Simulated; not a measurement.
A series of calculations on SiH$_{4}$ and related structures

### Relaxation

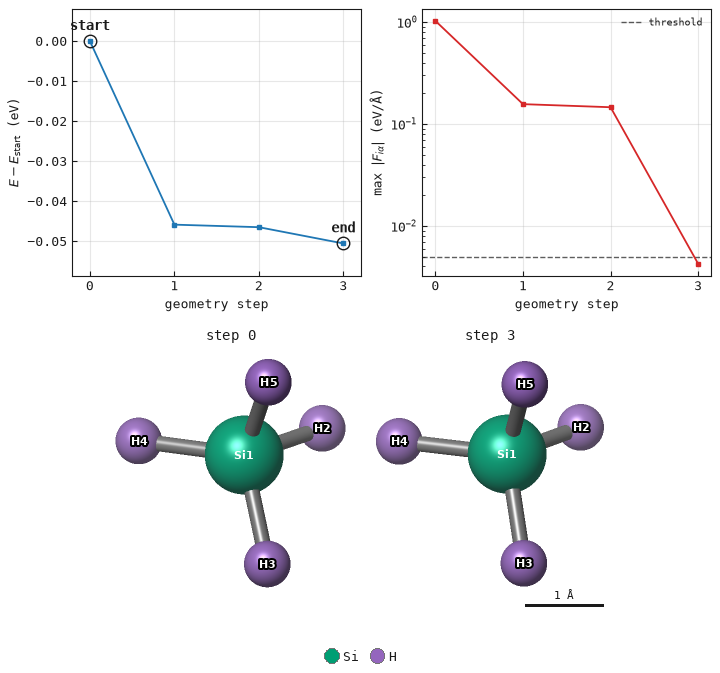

First and last geometry of a relaxation of SiH$_{4}$, with the history of the run. Style: ball-and-stick. Shown at a tilt.

It is one of the separated products of a reaction.

Method: RKS PBE0-D4/def2-TZVP. (force threshold 0.005 eV/Å; at most 200 steps)

Question: What do the curves and the structures tell?

Answer: It converged. The energy falls by 0.051 eV in 3 geometry steps. Largest force component: 1 eV/Å at the start, 0.0043 eV/Å at the end. The atom that moves furthest after the best rigid fit is Si1 (0.064 Å). Largest moves by element: Si 0.064 Å, H 0.049 Å. Among the contacts that change: Si1–H2 1.518 → 1.484 Å, Si1–H4 1.475 → 1.484 Å, Si1–H3 1.478 → 1.485 Å. Among the angles between lasting bonds that change: H2–Si1–H3 104.4° → 109.5°, H3–Si1–H4 112.9° → 109.5°. Cost: 0.8 s on 8 threads of Arm Neoverse V1, with other jobs on the host.

```json
{"step": "0", "E − E(0), eV": "0.0000", "largest force component, eV/Å": "1.0248"}
{"step": "1", "E − E(0), eV": "-0.0458", "largest force component, eV/Å": "0.1564"}
{"step": "2", "E − E(0), eV": "-0.0465", "largest force component, eV/Å": "0.1459"}
{"step": "3", "E − E(0), eV": "-0.0505", "largest force component, eV/Å": "0.0043"}
```

### Relaxation

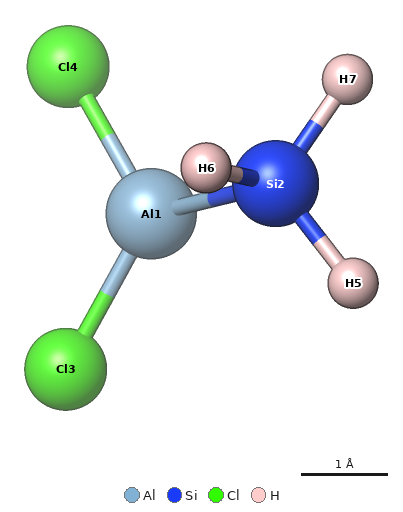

AlSiH3Cl2, before the relaxation. Style: ball-and-stick. Shown from a free direction.

These are results of RKS PBE0-D4/def2-TZVP, not measurements.

Input file:
```yaml
crystal:
  periodic: [false, false, false]
  atoms:
    - {symbol: Al, position_ang: [-0.271767, -0.866956, -0.036443]}
    - {symbol: Si, position_ang: [0.945459, 1.125281, -0.704664]}
    - {symbol: Cl, position_ang: [-1.204230, -2.122915, -1.435429]}
    - {symbol: Cl, position_ang: [0.291139, -1.850449, 1.808125]}
    - {symbol: H, position_ang: [0.181641, 1.906540, -1.715764]}
    - {symbol: H, position_ang: [2.256152, 0.748666, -1.302054]}
    - {symbol: H, position_ang: [1.207278, 2.006555, 0.467064]}
basis:
  gaussian: {orbitals: def2-TZVP}
hamiltonian: {xc: pbe0, dispersion: d4}
relax: {f_tol: 0.005, max_steps: 200}
```

Command:
```bash
dft run in.yaml --threads 8 --pin off --events-out ev --progress --plain --max-ram 19148MiB
```

Q: Predict the outcome.

A: Al1 moves most after the best rigid fit: 0.22 Å. Largest moves by element: Al 0.22 Å, Cl 0.12 Å, H 0.09 Å, Si 0.03 Å. Among the contacts that change: Al1–Cl4 2.165 → 2.091 Å, Al1–Cl3 2.099 → 2.091 Å, Al1–Si2 2.428 → 2.433 Å. Among the angles between lasting bonds that change: Si2–Al1–Cl4 118.5° → 121.6°, Cl3–Al1–Cl4 114.3° → 116.9°. After 5 accepted moves (6 points after the start) the energy has fallen by 3.02 kcal/mol. The largest force component goes from 0.92 to 0.0027 eV/Å. The line search rejected the trial step at point 4 of the run, counted from 0. The run took 10 s on 8 threads of Arm Neoverse V1 (shared host).

History of the run:

```csv
step,"E − E(0), kcal/mol","largest force component, eV/Å",note
0,0.00,0.9160,
1,-2.29,0.3564,
2,-2.69,0.0922,
3,-2.92,0.1308,
4,-2.90,0.1389,rejected
5,-3.02,0.0133,
6,-3.02,0.0027,
```

Final geometry:

```xyz
7

Al   -0.0834   -0.9773   -0.0724
Si    0.9704    1.1201   -0.7111
Cl   -1.2905   -2.0427   -1.4064
Cl    0.2012   -1.8135    1.8227
H     0.1363    1.8402   -1.7095
H     2.2977    0.8318   -1.3213
H     1.1740    1.9881    0.4788
```

The end point in the same view:

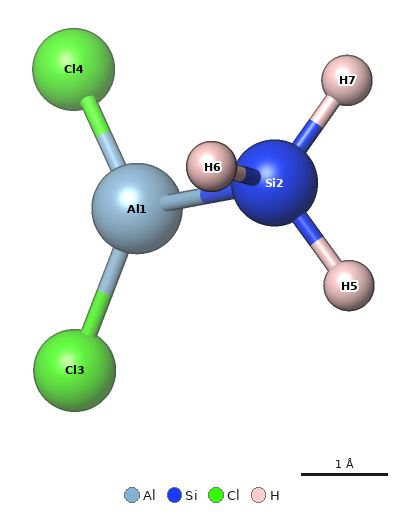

### Reaction

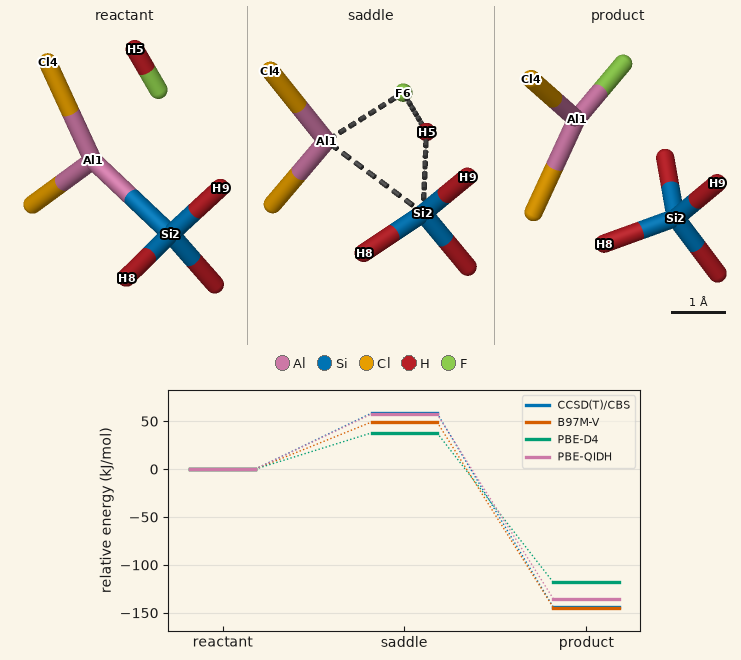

A reaction step of AlSiH4Cl2F, with its energy diagram. The picture is a stick view, seen from a free direction. Dashed sticks mark bonds that form or break.

Stationary points at PBE0-D4/def2-TZVP, single-point energies with CCSD(T)/CBS, B97M-V, PBE-D4, PBE-QIDH (def2-TZVPP where no basis is named). The energies are electronic, without zero-point or thermal terms, and both ends are the relaxed geometries reached downhill from the saddle, with any fragments still in contact. CCSD(T)/CBS stands for a frozen-core estimate: MP2 correlation extrapolated from def2-TZVPP and def2-QZVPP, CCSD(T) minus MP2 from the smaller set.

Question: What happens, and what does it cost?

Answer: Counted by bonded pieces, the reactant holds AlSiH₃Cl₂ + HF and the product holds AlCl₂F + SiH₄. From the reactant over the saddle to the product, bonds form: Al–F (2.04 → 1.86 → 1.64 Å), H–Si (4.01 → 2.05 → 1.52 Å). Bonds break: Al–Si (2.43 → 2.57 → 3.11 Å), F–H (0.95 → 1.09 → 2.52 Å). The saddle has one imaginary mode, 684i cm⁻¹. The end the product keeps a soft imaginary mode of 37i cm⁻¹, so it isn't quite a minimum. With CCSD(T)/CBS the barrier is 58.5 kJ/mol from the reactant and 202.7 kJ/mol from the product, and the product lies 144.3 kJ/mol below the reactant.

| level | barrier from the reactant (kJ/mol) | barrier from the product (kJ/mol) | the product less the reactant (kJ/mol) |
| --- | --- | --- | --- |
| CCSD(T)/CBS | 58.5 | 202.7 | −144.3 |
| B97M-V | 49.2 | 193.8 | −144.7 |
| PBE-D4 | 37.8 | 156.1 | −118.3 |
| PBE-QIDH | 57.5 | 193.0 | −135.4 |

Against CCSD(T)/CBS, PBE-QIDH comes closest on the barrier from the reactant (−1.0 kJ/mol) and PBE-D4 misses most (−20.7 kJ/mol).

### Path

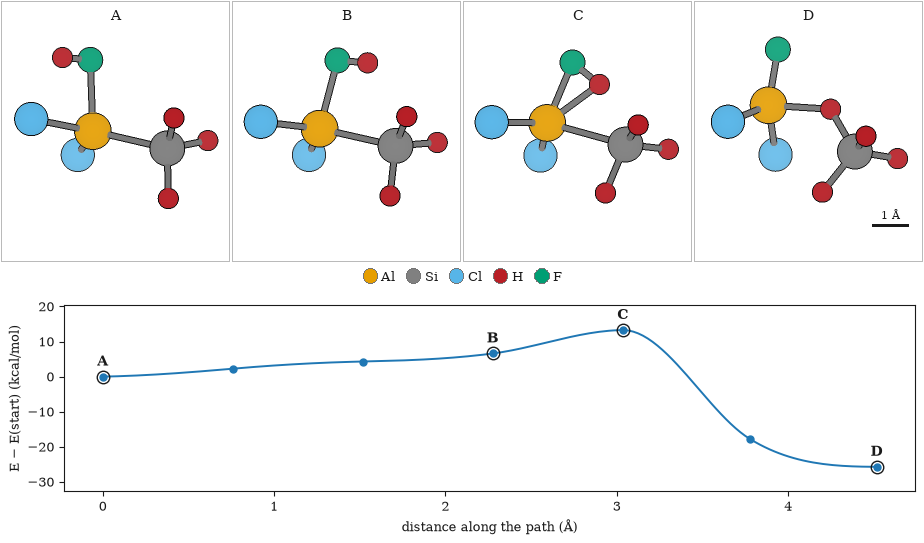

A search for the minimum-energy path of AlSiH₄Cl₂F by the nudged elastic band. Images are numbered from 0 (start) to 6 (end). Frames A to D are images 0, 3, 4, 6. The picture is a ball-and-stick view, seen from a free direction.

The calculation used an electronic-structure code, RKS PBE0-D4/def2-SVP.

The input:
```yaml
crystal:
  periodic: [false, false, false]
  atoms:
    - {symbol: Al, position_ang: [-0.271767, -0.866956, -0.036443]}
    - {symbol: Si, position_ang: [0.945459, 1.125281, -0.704664]}
    - {symbol: Cl, position_ang: [-1.204230, -2.122915, -1.435429]}
    - {symbol: Cl, position_ang: [0.291139, -1.850449, 1.808125]}
    - {symbol: H, position_ang: [-1.552289, -0.715235, 1.842305]}
    - {symbol: F, position_ang: [-1.853281, -0.231589, 1.076861]}
    - {symbol: H, position_ang: [0.181641, 1.906540, -1.715764]}
    - {symbol: H, position_ang: [2.256152, 0.748666, -1.302054]}
    - {symbol: H, position_ang: [1.207278, 2.006555, 0.467064]}
basis:
  gaussian: {orbitals: def2-SVP}
hamiltonian: {xc: pbe0, dispersion: d4}
neb:
  images: 5
  climbing: true
  max_iterations: 40
  initial_path: idpp
  final_atoms:
    - {symbol: Al, position_ang: [-0.790206, -1.362037, 0.473544]}
    - {symbol: Si, position_ang: [0.650514, 1.256602, -0.385904]}
    - {symbol: Cl, position_ang: [-1.011744, -1.833609, -1.547067]}
    - {symbol: Cl, position_ang: [0.945241, -1.936449, 1.479351]}
    - {symbol: H, position_ang: [-0.473223, 0.532177, 0.333225]}
    - {symbol: F, position_ang: [-2.140132, -1.060365, 1.356359]}
    - {symbol: H, position_ang: [-0.037054, 2.094355, -1.391047]}
    - {symbol: H, position_ang: [1.549899, 0.256427, -0.991156]}
    - {symbol: H, position_ang: [1.306803, 2.052798, 0.672692]}
```

Launched with:
```bash
dft run in.yaml --threads 8 --pin off --events-out ev --progress --plain --max-ram 19148MiB
```

> Describe the mechanism and the energy profile.

Forward barrier 13.3 kcal/mol, backward barrier 39.0 kcal/mol, with image 4 at the top; the reaction energy is −25.7 kcal/mol. A hydrogen atom shifts from one atom to another. Breaking: F–H (0.95 → 2.52 Å). Forming: H–Si (4.01 → 1.52 Å). The band converged in 12 iterations. The largest component of the band force went from 3.9 to 0.049 eV/Å. The climbing image converged on the top of the path. The largest force component is 0.21 eV/Å at the start and 0.55 eV/Å at the end; unless such forces sit on atoms held in place, that end is no minimum, and the barrier measured from it can be far off.
